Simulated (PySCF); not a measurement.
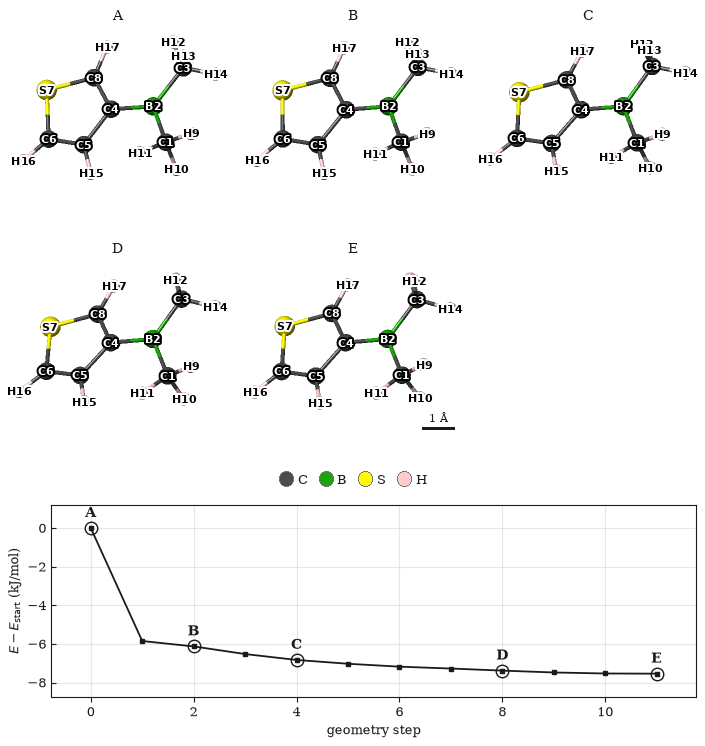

Frames of a relaxation of C6H9BS, marked on the history of the run. A ball-and-stick model, seen at a tilt.

The start comes from GFN2-xTB.

These are results of PySCF, PBE0-D3(BJ)/def2-SVP geometry optimisation, gas phase, not measurements. 

Q: What happens along the run?

A: The atom that moves furthest after the best rigid fit is H13 (0.49 Å). Largest moves by element: H 0.49 Å, S 0.23 Å, C 0.22 Å, B 0.03 Å. Near-neighbour distances that change, for instance: C6–H16 1.072 → 1.089 Å, C1–H10 1.091 → 1.108 Å, C5–H15 1.075 → 1.091 Å, C5–C6 1.352 → 1.366 Å. Among the angles between lasting bonds that change: B2–C1–H10 109.2° → 106.5°, B2–C3–H13 113.6° → 116.3°. Among other motions, torsion angles change about B2–C3 by about 20°. After 11 geometry steps the energy has fallen by 7.54 kJ/mol. From step 0 to 2: H17 moves most (0.11 Å), energy −6.13 kJ/mol. From step 2 to 4: H17 moves most (0.23 Å), energy −0.70 kJ/mol. From step 4 to 8: H13 moves most (0.19 Å), energy −0.55 kJ/mol. From step 8 to 11: H14 moves most (0.14 Å), energy −0.16 kJ/mol.

```csv
step,"E − E(0), kJ/mol"
0,0.00
1,-5.85
2,-6.13
3,-6.52
4,-6.83
5,-7.03
6,-7.18
7,-7.27
8,-7.38
9,-7.48
10,-7.53
11,-7.54
```

Cost: the PBE0-D3(BJ)/def2-SVP geometry optimisation behind this (17 atoms in its input) needed 6.2 min on one thread (processor not recorded).
